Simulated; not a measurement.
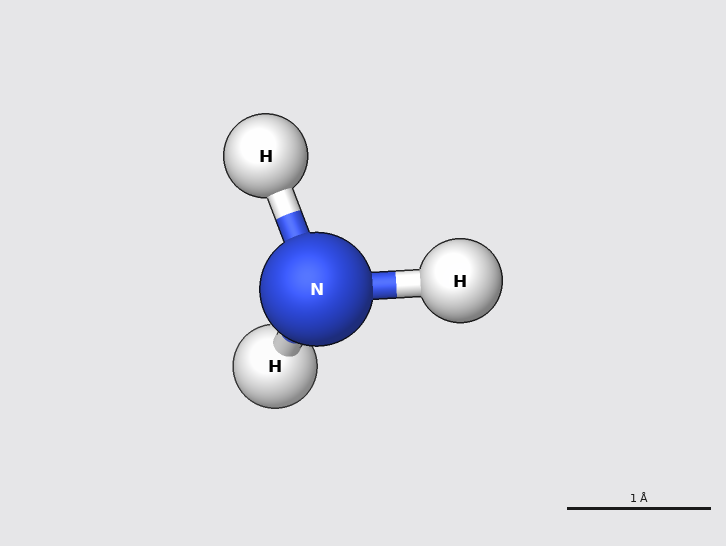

Every bond is drawn as one stick, whatever its order.

The geometry was computed by an optimisation with PBE0-D4/def2-TZVP.

Which formula does it have?

NH3, 4 atoms: 1 nitrogen and 3 hydrogen.

How many bonds of each kind are drawn?

3 N–H. Sticks follow a distance rule.

How many atoms are distinct by symmetry?

2: 1 N, 3 H.

What is the point group of this geometry?

C3v.

The parts below concern this one geometry. Atoms keep their numbers from picture to picture.

## Shape

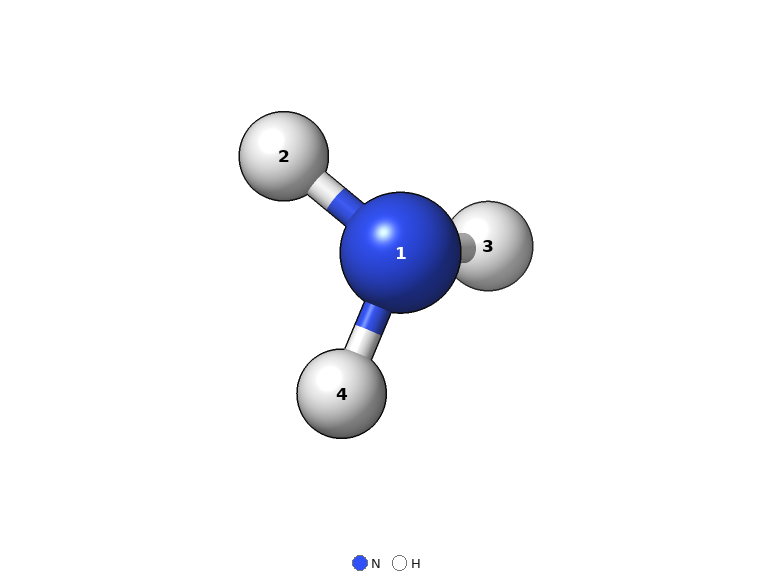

The atoms are numbered.

Which atoms are bonded, and how long are the bonds?

```tsv
bond	length (Å)
N1–H2	1.013
N1–H3	1.013
N1–H4	1.013
```

## Electronic properties

Level of theory: RKS PBE0-D4/def2-TZVPP.

Predict the main results.

- HOMO energy (Kohn–Sham orbital): −7.58 eV
- LUMO energy (Kohn–Sham orbital): 1.03 eV
- HOMO–LUMO gap: 8.61 eV

## Vibrations

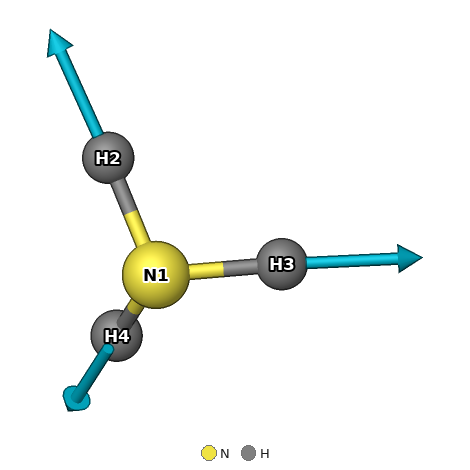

The arrows show one normal mode. Harmonic vibrations computed with RKS PBE0-D4/def2-TZVP at a stationary point of the same level.

What kind of motion is it?

Mostly in-phase stretching of 3 N–H bonds.

Estimate its harmonic wavenumber.

3501 cm⁻¹; it is mode 4 of 6 counted from the lowest.

## Charges

The questions are on Mulliken charges. Properties computed with RKS PBE0-D4/def2-TZVP.

Give the Mulliken charges atom by atom.

| atom | value (e) |
| --- | --- |
| N1 | −0.70 |
| H2 | 0.23 |
| H3 | 0.23 |
| H4 | 0.23 |

## Thermal motion

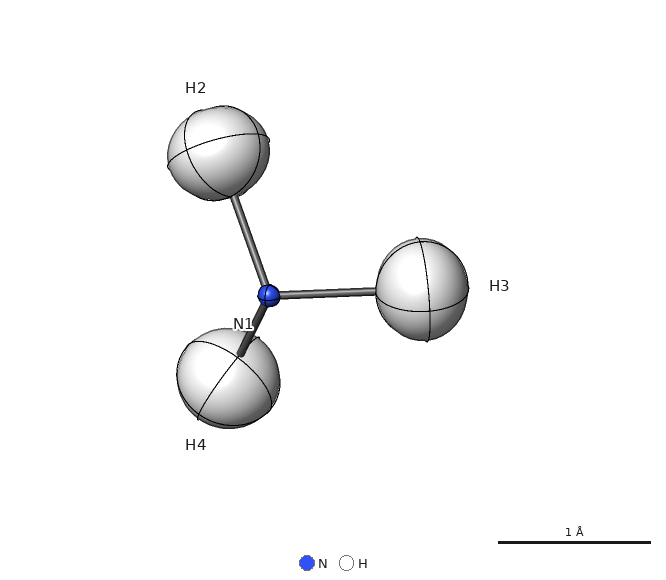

Displacement ellipsoids at the 50 % level, enlarged 3 times, from the internal vibrations of the free molecule (harmonic, no overall translation or rotation; no half-axis is drawn under 0.075 Å). Vibrations computed with RKS PBE0-D4/def2-TZVP. Temperature: 400 K.

Which atom moves most?

H2, H3, H4, with U_eq = 0.0052 Å².

Give the displacement parameters, one line for each set of equivalent atoms.

```tsv
atom	U_eq (Å²)	rms amplitudes (Å)
N1	0.00011	0.008, 0.008, 0.014
H2, H3, H4	0.0052	0.066, 0.074, 0.075
```

Mulliken values depend strongly on the basis set and can even reverse the polarity of a bond.

Wall times with 4 atoms in the input: PBE0-D4/def2-TZVPP, 0.2 s; PBE0-D4/def2-TZVP relaxation, 0.65 s; PBE0-D4/def2-TZVP vibrational analysis, 2.5 s. They ran on 4 threads of Arm Neoverse V1. Launch command: `dft run in.yaml --threads 4 --pin off --events-out ev --progress --plain --max-ram 9574MiB`. Each time covers all that its run computed. The hosts were shared, so the times are rough. The program was a development build.
